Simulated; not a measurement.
# Na on Ag(111): change of the work function, part 2 of 6

How does Na on the fcc site change the work function of Ag(111) as the layer fills?

Plane-wave DFT, LDA, built-in PAW.

So far, work function, upper face (eV): step 2 (the clean slab) 4.82.

## 3. Adsorbate added, k-mesh 4×4×1, coverage 0.111 ML

System of this step: Na/Ag(111). The cell holds 37 atoms: 36 Ag and 1 Na. Its edges and angles: a = 8.676 Å, b = 8.676 Å, c = 27.633 Å, α = 90.0°, β = 90.0°, γ = 60.0°. Vacuum lies along c.

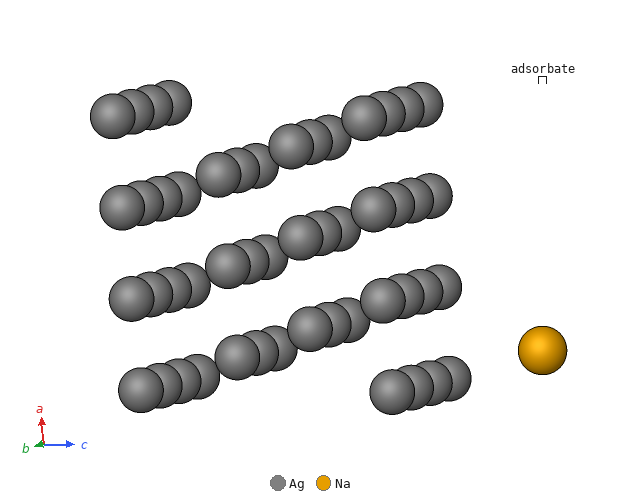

The cell of this step (silver grey, sodium orange). Some periodic images of atoms are drawn too.

The clean slab as it ended is repeated in the plane and the adsorbate is set on one face; the cell's size fixes the coverage, and the k-mesh shrinks with it to keep the sampling density about even. Adsorbate and upper layers relax, since the dipole depends on the height.

File input.yaml:

```yaml
crystal:
  lattice:
    - [8.6762002052, 1.0e-10, 0.0]
    - [4.3381001025, 7.5138097861, 0.0]
    - [0.0, 0.0, 27.6332803852]
  atoms:
    - { symbol: Ag, position: [0.0, 0.0, 0.3256942308] }
    - { symbol: Ag, position: [0.1111111111, 0.1111111111, 0.411147806] }
    - { symbol: Ag, position: [0.2222222222, 0.2222222222, 0.4917985501] }
    - { symbol: Ag, position: [0.0, 0.0, 0.5727496969] }
    - { symbol: Ag, position: [0.0, 0.3333333333, 0.3256942308] }
    - { symbol: Ag, position: [0.1111111111, 0.4444444444, 0.411147806] }
    - { symbol: Ag, position: [0.2222222222, 0.5555555556, 0.4917985501] }
    - { symbol: Ag, position: [0.0, 0.3333333333, 0.5727496969] }
    - { symbol: Ag, position: [0.0, 0.6666666667, 0.3256942308] }
    - { symbol: Ag, position: [0.1111111111, 0.7777777778, 0.411147806] }
    - { symbol: Ag, position: [0.2222222222, 0.8888888889, 0.4917985501] }
    - { symbol: Ag, position: [0.0, 0.6666666667, 0.5727496969] }
    - { symbol: Ag, position: [0.3333333333, 0.0, 0.3256942308] }
    - { symbol: Ag, position: [0.4444444444, 0.1111111111, 0.411147806] }
    - { symbol: Ag, position: [0.5555555556, 0.2222222222, 0.4917985501] }
    - { symbol: Ag, position: [0.3333333333, 0.0, 0.5727496969] }
    - { symbol: Ag, position: [0.3333333333, 0.3333333333, 0.3256942308] }
    - { symbol: Ag, position: [0.4444444444, 0.4444444444, 0.411147806] }
    - { symbol: Ag, position: [0.5555555556, 0.5555555556, 0.4917985501] }
    - { symbol: Ag, position: [0.3333333333, 0.3333333333, 0.5727496969] }
    - { symbol: Ag, position: [0.3333333333, 0.6666666667, 0.3256942308] }
    - { symbol: Ag, position: [0.4444444444, 0.7777777778, 0.411147806] }
    - { symbol: Ag, position: [0.5555555556, 0.8888888889, 0.4917985501] }
    - { symbol: Ag, position: [0.3333333333, 0.6666666667, 0.5727496969] }
    - { symbol: Ag, position: [0.6666666667, 0.0, 0.3256942308] }
    - { symbol: Ag, position: [0.7777777778, 0.1111111111, 0.411147806] }
    - { symbol: Ag, position: [0.8888888889, 0.2222222222, 0.4917985501] }
    - { symbol: Ag, position: [0.6666666667, 0.0, 0.5727496969] }
    - { symbol: Ag, position: [0.6666666667, 0.3333333333, 0.3256942308] }
    - { symbol: Ag, position: [0.7777777778, 0.4444444444, 0.411147806] }
    - { symbol: Ag, position: [0.8888888889, 0.5555555556, 0.4917985501] }
    - { symbol: Ag, position: [0.6666666667, 0.3333333333, 0.5727496969] }
    - { symbol: Ag, position: [0.6666666667, 0.6666666667, 0.3256942308] }
    - { symbol: Ag, position: [0.7777777778, 0.7777777778, 0.411147806] }
    - { symbol: Ag, position: [0.8888888889, 0.8888888889, 0.4917985501] }
    - { symbol: Ag, position: [0.6666666667, 0.6666666667, 0.5727496969] }
    - { symbol: Na, position: [0.1111111111, 0.1111111111, 0.6743057692] }
kpoints:
  mp_grid: { grid: [4, 4, 1] }
hamiltonian:
  xc: lda
scf:
  occupations: { method: fermi_dirac, width: 0.1 }
  convergence: { dr2_threshold: 1.0e-08 }
efield:
  axis: 3
  dipole_correction: true
  ramp_position: 0.97
  ramp_width: 0.06
relax:
  f_tol: 0.02
  max_steps: 60
  constraints:
    - { sites: [0, 1, 4, 5, 8, 9, 12, 13, 16, 17, 20, 21, 24, 25, 28, 29, 32, 33] }
output:
  bader: true
  write_potential: true
  write_density: true
  volumetric_format: npy
```

Started as:

```
dft run input.yaml --threads 4 --pin off --max-ram 12288MiB --backend cpu --events-out ev --progress --plain --runs-dir out
```

Numbers of over 12 decimals in the logs are rounded to 6 here.

What it wrote:

```text
[...]
Crystal: 37 atoms, lattice volume = 1801.450 Å³
Basis set: ecut = 420 eV, 35331 PW (Γ)
Bands: 416, of which v1, the nominal top of the filled ones, is band 347 counted from 1 (346 counted from 0)
Symmetry: 6 space group operations
[...]
k-points: 4 of 16 (time reversal used)
[...]
SCF iter   1: F=—  HF=-269951.049453 eV  |F-HF|=—  |Δ(HF+E_count)|=         —  Δρ=7.63e-3  dr2=1.37e0  ethr=1.77e-3  p=0.697 e·Å  D=7.01e-2 V/Å  ΔV_dip=-1.94 eV  dr2_dipole=3.38e-2  V_vac-E_F(+/−)=2.82/4.75 eV  ⟨swp⟩=6.2  Hψ=6427  notcnv=0  defer=160
[...]
SCF iter  10: F=-269950.767567 eV  HF=-269950.767567 eV  |F-HF|=4.89e-9  |Δ(HF+E_count)|=   7.97e-9  Δρ=4.56e-7  dr2=7.11e-9  ethr=1.44e-12  p=0.805 e·Å  D=8.09e-2 V/Å  ΔV_dip=-2.23 eV  dr2_dipole=3.23e-11  V_vac-E_F(+/−)=2.55/4.79 eV  ⟨swp⟩=8.0  Hψ=9710  notcnv=0
SCF 1 converged in 10 iterations: F = -269950.767567 eV  dr2 = 7.11e-9
[...]
relax step   1: F+E_penalty+E_count = -269950.76756669 eV  Δ(F+E_penalty+E_count) = +0.000e0 eV  max|allowed force component| = 7.398e-1 eV/Å  Δτ_max = 0.0000 Å  (10 SCF iters, accepted)
[...]
SCF iter   9: F=-269950.863160 eV  HF=-269950.863160 eV  |F-HF|=3.49e-10  |Δ(HF+E_count)|=   3.14e-9  Δρ=3.54e-7  dr2=2.57e-9  ethr=1.44e-12  p=0.755 e·Å  D=7.58e-2 V/Å  ΔV_dip=-2.10 eV  dr2_dipole=2.59e-11  V_vac-E_F(+/−)=2.69/4.78 eV  ⟨swp⟩=8.0  Hψ=9703  notcnv=0
SCF 2 converged in 9 iterations: F = -269950.863160 eV  dr2 = 2.57e-9
relax step   2: F+E_penalty+E_count = -269950.86315963 eV  Δ(F+E_penalty+E_count) = -9.559e-2 eV  max|allowed force component| = 5.987e-1 eV/Å  Δτ_max = 0.1477 Å  (9 SCF iters, accepted)
SCF iter   1: F=—  HF=-269950.947319 eV  |F-HF|=—  |Δ(HF+E_count)|=         —  Δρ=6.17e-4  dr2=1.59e-2  ethr=3.07e-5  p=0.755 e·Å  D=7.58e-2 V/Å  ΔV_dip=-2.10 eV  dr2_dipole=5.32e-3  V_vac-E_F(+/−)=2.69/4.79 eV  ⟨swp⟩=5.8  Hψ=4288  notcnv=0  defer=185
[...]
SCF iter   9: F=-269950.956682 eV  HF=-269950.956682 eV  |F-HF|=1.16e-9  |Δ(HF+E_count)|=   8.03e-9  Δρ=2.78e-7  dr2=1.72e-9  ethr=1.44e-12  p=0.678 e·Å  D=6.82e-2 V/Å  ΔV_dip=-1.88 eV  dr2_dipole=2.62e-11  V_vac-E_F(+/−)=2.90/4.79 eV  ⟨swp⟩=8.0  Hψ=9561  notcnv=0
SCF 3 converged in 9 iterations: F = -269950.956682 eV  dr2 = 1.72e-9
relax step   3: F+E_penalty+E_count = -269950.95668155 eV  Δ(F+E_penalty+E_count) = -9.352e-2 eV  max|allowed force component| = 2.086e-1 eV/Å  Δτ_max = 0.1986 Å  (9 SCF iters, accepted)
[...]
relax step   4: F+E_penalty+E_count = -269950.96627587 eV  Δ(F+E_penalty+E_count) = -9.594e-3 eV  max|allowed force component| = 1.100e-1 eV/Å  Δτ_max = 0.1568 Å  (9 SCF iters, accepted)
[...]
relax step   5: F+E_penalty+E_count = -269950.96862265 eV  Δ(F+E_penalty+E_count) = -2.347e-3 eV  max|allowed force component| = 2.011e-2 eV/Å  Δτ_max = 0.0545 Å  (8 SCF iters, accepted)
SCF iter   1: F=—  HF=-269950.966856 eV  |F-HF|=—  |Δ(HF+E_count)|=         —  Δρ=7.82e-5  dr2=1.06e-4  ethr=1.51e-7  p=0.643 e·Å  D=6.46e-2 V/Å  ΔV_dip=-1.78 eV  dr2_dipole=1.23e-6  V_vac-E_F(+/−)=3.00/4.79 eV  ⟨swp⟩=3.5  Hψ=3943  notcnv=0  defer=180
[...]
SCF iter   7: F=-269950.968801 eV  HF=-269950.968801 eV  |F-HF|=1.57e-9  |Δ(HF+E_count)|=   1.40e-9  Δρ=2.49e-7  dr2=1.70e-9  ethr=1.44e-12  p=0.640 e·Å  D=6.43e-2 V/Å  ΔV_dip=-1.78 eV  dr2_dipole=2.52e-10  V_vac-E_F(+/−)=3.01/4.79 eV  ⟨swp⟩=8.0  Hψ=9437  notcnv=0
SCF 6 converged in 7 iterations: F = -269950.968801 eV  dr2 = 1.70e-9
relax step   6: F+E_penalty+E_count = -269950.96880128 eV  Δ(F+E_penalty+E_count) = -1.786e-4 eV  max|allowed force component| = 7.381e-4 eV/Å  Δτ_max = 0.0093 Å  (7 SCF iters, accepted)
NSCF: frozen V_eff on 4 k-points
[...]
SCF converged after 7 iterations
Free energy (F): -269950.968801 eV
[...]
Internal energy: -269950.717348 eV  (E = F + TS)
E sigma→0 (E₀):  -269950.843074 eV
Entropy (-TS):   -0.251454 eV (-6.796 meV/atom)
Fermi energy:    3.368505 eV
Dipole field:    D = 0.064309 V/Å  (p = 0.640220 e·Å, saw-weighted, corrected)
Work function:   Φ+ = 3.0104 eV   Φ− = 4.7875 eV
[...]
--- Forces (eV/Å), atoms counted from 1 ---
  atom   1  Ag     0.00726958     0.00419710     0.38230480
  atom   2  Ag     0.00000000     0.00000000    -0.39293514
  atom   3  Ag    -0.00018090    -0.00010444    -0.00023203
  atom   4  Ag    -0.00018005    -0.00010395    -0.00034997
  atom   5  Ag     0.00000000    -0.00839419     0.38230480
  atom   6  Ag     0.01627526     0.02319114    -0.38090972
  atom   7  Ag    -0.00012344     0.00007127    -0.00015493
  atom   8  Ag    -0.00000000     0.00020791    -0.00034997
  atom   9  Ag     0.00124696    -0.00071993     0.37683852
  atom  10  Ag    -0.01194648    -0.02569036    -0.38090972
  atom  11  Ag    -0.00000000     0.00020888    -0.00023203
  atom  12  Ag    -0.00006259     0.00003614    -0.00021178
  atom  13  Ag    -0.00726958     0.00419710     0.38230480
  atom  14  Ag     0.02822174     0.00249922    -0.38090972
  atom  15  Ag     0.00000000    -0.00014254    -0.00015493
  atom  16  Ag     0.00018005    -0.00010395    -0.00034997
  atom  17  Ag    -0.00662457    -0.00382470     0.38449232
  atom  18  Ag     0.00000000     0.00000000    -0.34180780
  atom  19  Ag     0.00012344     0.00007127    -0.00015493
  atom  20  Ag    -0.00004946    -0.00002856    -0.00022936
  atom  21  Ag    -0.00000000     0.00764940     0.38449232
  atom  22  Ag     0.01194648    -0.02569036    -0.38090972
  atom  23  Ag    -0.00026353     0.00015215     0.00000323
  atom  24  Ag    -0.00000000     0.00005712    -0.00022936
  atom  25  Ag    -0.00000000     0.00143986     0.37683852
  atom  26  Ag    -0.02822174     0.00249922    -0.38090972
  atom  27  Ag     0.00018090    -0.00010444    -0.00023203
  atom  28  Ag     0.00000000    -0.00007228    -0.00021178
  atom  29  Ag     0.00662457    -0.00382470     0.38449232
  atom  30  Ag    -0.01627526     0.02319114    -0.38090972
  atom  31  Ag     0.00000000    -0.00030430     0.00000323
  atom  32  Ag     0.00004946    -0.00002856    -0.00022936
  atom  33  Ag    -0.00124696    -0.00071993     0.37683852
  atom  34  Ag     0.00000000     0.00000000    -0.40636300
  atom  35  Ag     0.00026353     0.00015215     0.00000323
  atom  36  Ag     0.00006259     0.00003614    -0.00021178
  atom  37  Na    -0.00000000     0.00000000    -0.00073813
  max |Σ_I F_I| component: 8.00e-5 eV/Å
--- Band table (eV) ---
  k-point 0: bands = [... 343 lower, 2.0773, 2.7827, 2.8195, 2.8195, 2.8989, 2.8989, 2.9120, 3.3955, ... 65 higher]
  k-point 1: bands = [... 343 lower, 2.3680, 2.4971, 2.5408, 2.6509, 3.6579, 3.7193, 3.7986, 4.0805, ... 65 higher]
  k-point 2: bands = [... 343 lower, 2.9260, 3.0488, 3.2144, 3.2710, 3.6964, 3.6966, 3.7044, 3.7112, ... 65 higher]
  k-point 3: bands = [... 343 lower, 3.0829, 3.0904, 3.5682, 3.5889, 3.6521, 3.7252, 3.8090, 3.8230, ... 65 higher]
--- Relaxed structure (6 steps of the walk, 6 accepted, 0 SCFs on fresh bases) ---
  F+E_penalty+E_count = -269950.96880128 eV   max|allowed force component| = 7.381e-4 eV/Å
  atoms:
    - { symbol: Ag, position: [1.111111328069972e-11, 1.1111113280699723e-11, 0.3256942308] }
    - { symbol: Ag, position: [0.111111, 0.111111, 0.411148] }
    - { symbol: Ag, position: [0.222510, 0.222510, 0.491586] }
    - { symbol: Ag, position: [-0.000845698, -0.000845698, 0.572478] }
    - { symbol: Ag, position: [1.1111112030448567e-11, 0.333333, 0.3256942308] }
    - { symbol: Ag, position: [0.111111, 0.444444, 0.411148] }
    - { symbol: Ag, position: [0.222570, 0.555382, 0.492408] }
    - { symbol: Ag, position: [-0.000845698, 0.335025, 0.572478] }
    - { symbol: Ag, position: [-2.2222224060897133e-11, 0.666667, 0.3256942308] }
    - { symbol: Ag, position: [0.111111, 0.777778, 0.411148] }
    - { symbol: Ag, position: [0.222510, 0.888314, 0.491586] }
    - { symbol: Ag, position: [-9.26365077111857e-5, 0.666713, 0.573429] }
    - { symbol: Ag, position: [0.333333, 1.1111113280699725e-11, 0.3256942308] }
    - { symbol: Ag, position: [0.444444, 0.111111, 0.411148] }
    - { symbol: Ag, position: [0.555382, 0.222570, 0.492408] }
    - { symbol: Ag, position: [0.335025, -0.000845698, 0.572478] }
    - { symbol: Ag, position: [0.333333, 0.333333, 0.3256942308] }
    - { symbol: Ag, position: [0.444444, 0.444444, 0.411148] }
    - { symbol: Ag, position: [0.555382, 0.555382, 0.492408] }
    - { symbol: Ag, position: [0.332641, 0.332641, 0.573822] }
    - { symbol: Ag, position: [0.333333, 0.666667, 0.3256942308] }
    - { symbol: Ag, position: [0.444444, 0.777778, 0.411148] }
    - { symbol: Ag, position: [0.556054, 0.888640, 0.491869] }
    - { symbol: Ag, position: [0.332641, 0.668051, 0.573822] }
    - { symbol: Ag, position: [0.666667, -2.2222204306928902e-11, 0.3256942308] }
    - { symbol: Ag, position: [0.777778, 0.111111, 0.411148] }
    - { symbol: Ag, position: [0.888314, 0.222510, 0.491586] }
    - { symbol: Ag, position: [0.666713, -9.263650771113463e-5, 0.573429] }
    - { symbol: Ag, position: [0.666667, 0.333333, 0.3256942308] }
    - { symbol: Ag, position: [0.777778, 0.444444, 0.411148] }
    - { symbol: Ag, position: [0.888640, 0.556054, 0.491869] }
    - { symbol: Ag, position: [0.668051, 0.332641, 0.573822] }
    - { symbol: Ag, position: [0.666667, 0.666667, 0.3256942308] }
    - { symbol: Ag, position: [0.777778, 0.777778, 0.411148] }
    - { symbol: Ag, position: [0.888640, 0.888640, 0.491869] }
    - { symbol: Ag, position: [0.666713, 0.666713, 0.573429] }
    - { symbol: Na, position: [0.111111, 0.111111, 0.657736] }
--- Bader charges: 37 sites ---
  site symbol  charge [e]  shift [e]
     0     Ag     -0.0200     0.0000
     1     Ag      0.0143     0.0000
     2     Ag      0.0116     0.0000
     3     Ag     -0.1796     0.0000
     4     Ag     -0.0200     0.0000
     5     Ag      0.0149     0.0000
     6     Ag      0.0200     0.0000
     7     Ag     -0.1796     0.0000
     8     Ag     -0.0171     0.0000
     9     Ag      0.0149     0.0000
    10     Ag      0.0116     0.0000
    11     Ag     -0.0457     0.0000
    12     Ag     -0.0200     0.0000
    13     Ag      0.0149     0.0000
    14     Ag      0.0200     0.0000
    15     Ag     -0.1796     0.0000
    16     Ag     -0.0178     0.0000
    17     Ag      0.0165     0.0000
    18     Ag      0.0200     0.0000
    19     Ag     -0.0619     0.0000
    20     Ag     -0.0178     0.0000
    21     Ag      0.0149     0.0000
    22     Ag      0.0143     0.0000
    23     Ag     -0.0619     0.0000
    24     Ag     -0.0170     0.0000
    25     Ag      0.0149     0.0000
    26     Ag      0.0116     0.0000
    27     Ag     -0.0457     0.0000
    28     Ag     -0.0179     0.0000
    29     Ag      0.0149     0.0000
    30     Ag      0.0143     0.0000
    31     Ag     -0.0619     0.0000
    32     Ag     -0.0171     0.0000
    33     Ag      0.0148     0.0000
    34     Ag      0.0142     0.0000
    35     Ag     -0.0457     0.0000
    36     Na      0.7538     0.0000
  estimated error of the sums over rays = 2.5e-4 e
```

Elapsed: 12 min, on 4 threads of Arm Neoverse V2, shared host; peak memory 9.1 GiB; 46 min of CPU time.

The steps of the relaxation:

| step | energy less that of the first step (eV) | largest force component (eV/Å) |
| --- | --- | --- |
| 1 | 0.0000 | 0.7398 |
| 2 | -0.0956 | 0.5987 |
| 3 | -0.1891 | 0.2086 |
| 4 | -0.1987 | 0.1100 |
| 5 | -0.2011 | 0.0201 |
| 6 | -0.2012 | 0.0007 |

The run keeps the 6 symmetry operations that it works with, so distortions that break them were not tested.

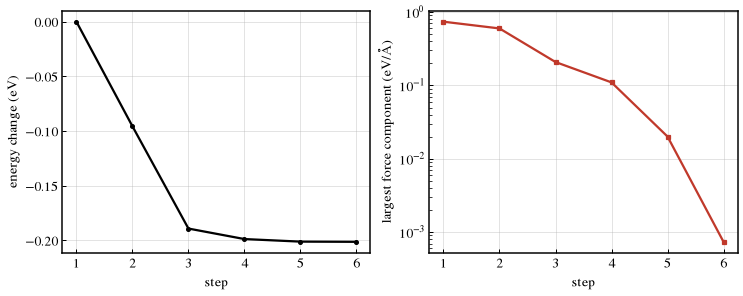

Energy and largest force along the relaxation.

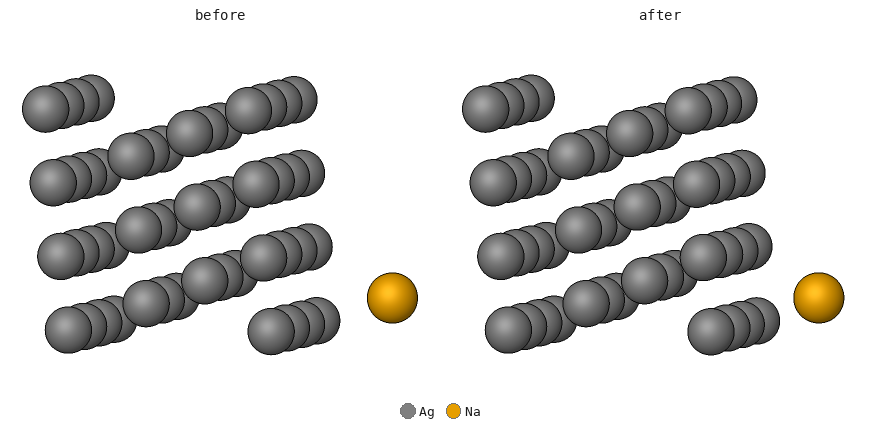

Before and after, at one scale.

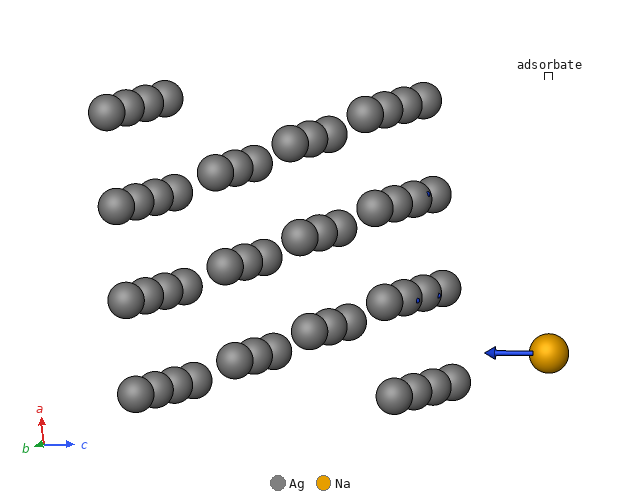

Displacements in the relaxation, exaggerated; the longest in the cell stands for 0.46 Å. Some periodic images of atoms are drawn too.

The atoms that moved most (Å):

| atom | dx | dy | dz | length |
| --- | --- | --- | --- | --- |
| Na37 | 0.000 | 0.000 | -0.458 | 0.458 |
| Ag24 | 0.000 | 0.010 | 0.030 | 0.031 |
| Ag20 | -0.009 | -0.005 | 0.030 | 0.031 |
| Ag32 | 0.009 | -0.005 | 0.030 | 0.031 |
| Ag12 | -0.001 | 0.000 | 0.019 | 0.019 |
| Ag36 | 0.001 | 0.000 | 0.019 | 0.019 |
| Ag28 | 0.000 | -0.001 | 0.019 | 0.019 |
| Ag15 | 0.000 | 0.003 | 0.017 | 0.017 |

Final coordinates:

```cif
data_structure
_symmetry_space_group_name_H-M 'P 1'
_symmetry_Int_Tables_number 1
_cell_length_a 8.6762
_cell_length_b 8.6762
_cell_length_c 27.6333
_cell_angle_alpha 90.000
_cell_angle_beta 90.000
_cell_angle_gamma 60.000
_cell_volume 1801.45
loop_
_atom_site_label
_atom_site_type_symbol
_atom_site_fract_x
_atom_site_fract_y
_atom_site_fract_z
_atom_site_occupancy
Ag1 Ag 0.00000 0.00000 0.32569 1
Ag2 Ag 0.11111 0.11111 0.41115 1
Ag3 Ag 0.22251 0.22251 0.49159 1
Ag4 Ag 0.99915 0.99915 0.57248 1
Ag5 Ag 0.00000 0.33333 0.32569 1
Ag6 Ag 0.11111 0.44444 0.41115 1
Ag7 Ag 0.22257 0.55538 0.49241 1
Ag8 Ag 0.99915 0.33502 0.57248 1
Ag9 Ag 0.00000 0.66667 0.32569 1
Ag10 Ag 0.11111 0.77778 0.41115 1
Ag11 Ag 0.22251 0.88831 0.49159 1
Ag12 Ag 0.99991 0.66671 0.57343 1
Ag13 Ag 0.33333 0.00000 0.32569 1
Ag14 Ag 0.44444 0.11111 0.41115 1
Ag15 Ag 0.55538 0.22257 0.49241 1
Ag16 Ag 0.33502 0.99915 0.57248 1
Ag17 Ag 0.33333 0.33333 0.32569 1
Ag18 Ag 0.44444 0.44444 0.41115 1
Ag19 Ag 0.55538 0.55538 0.49241 1
Ag20 Ag 0.33264 0.33264 0.57382 1
Ag21 Ag 0.33333 0.66667 0.32569 1
Ag22 Ag 0.44444 0.77778 0.41115 1
Ag23 Ag 0.55605 0.88864 0.49187 1
Ag24 Ag 0.33264 0.66805 0.57382 1
Ag25 Ag 0.66667 0.00000 0.32569 1
Ag26 Ag 0.77778 0.11111 0.41115 1
Ag27 Ag 0.88831 0.22251 0.49159 1
Ag28 Ag 0.66671 0.99991 0.57343 1
Ag29 Ag 0.66667 0.33333 0.32569 1
Ag30 Ag 0.77778 0.44444 0.41115 1
Ag31 Ag 0.88864 0.55605 0.49187 1
Ag32 Ag 0.66805 0.33264 0.57382 1
Ag33 Ag 0.66667 0.66667 0.32569 1
Ag34 Ag 0.77778 0.77778 0.41115 1
Ag35 Ag 0.88864 0.88864 0.49187 1
Ag36 Ag 0.66671 0.66671 0.57343 1
Na37 Na 0.11111 0.11111 0.65774 1
```

This step gave:

```
energy at zero smearing        : -269950.8431 eV
work function, upper face      : 3.010 eV
work function, lower face      : 4.787 eV
dipole along the normal        : 0.6402 e·Å
step between the vacuum levels : -1.777 eV
```

Running mean over 2.361 Å of the planar mean; the ramp of the sawtooth is left out. Electron's electrostatic potential energy less the Fermi level against z:

| z (Å) | electron's electrostatic potential energy less the Fermi level (eV) |
| --- | --- |
| 4 | 4.79 |
| 6 | 4.72 |
| 8 | -1.97 |
| 10 | -5.79 |
| 12 | -6.46 |
| 14 | -6.22 |
| 16 | -5.61 |
| 18 | 2.58 |
| 20 | 2.97 |
| 22 | 3.01 |
| 24 | 3.01 |

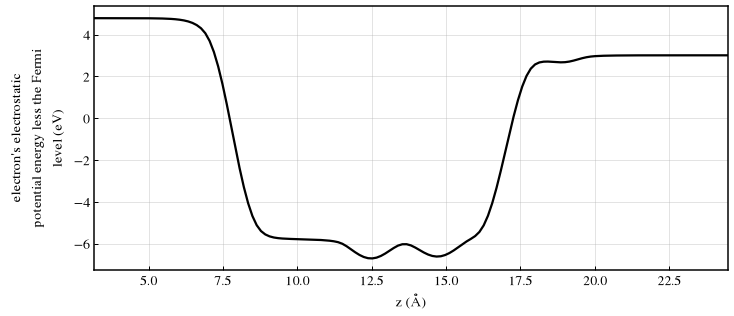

Electron's electrostatic potential energy less the Fermi level against z.

The relaxation took 6 steps and lowered the energy by 0.20 eV; the largest force on the free atoms ends at 7.4e-4 eV/Å.

The covered face has 3.01 eV, -1.81 eV against the clean one; the bare back face has moved by -0.09 eV, a measure of how thin the slab is.

(Part 2 of 6 ends here.)

[Logs are printed without paths, hosts, clocks, repeated set-up lines and the standing remarks that a program may print on its own settings, such as how far it seeks lower states.]

[Hosts, paths, dates, database ids (printed as entryN), source tags and the programs' standing remarks are cut or masked in the printed files.]

[Maps of the electrostatic potential energy from the program leave out the sawtooth potential of an applied field or a dipole correction, so their vacuum need not be flat; planar profiles and work functions include it.]
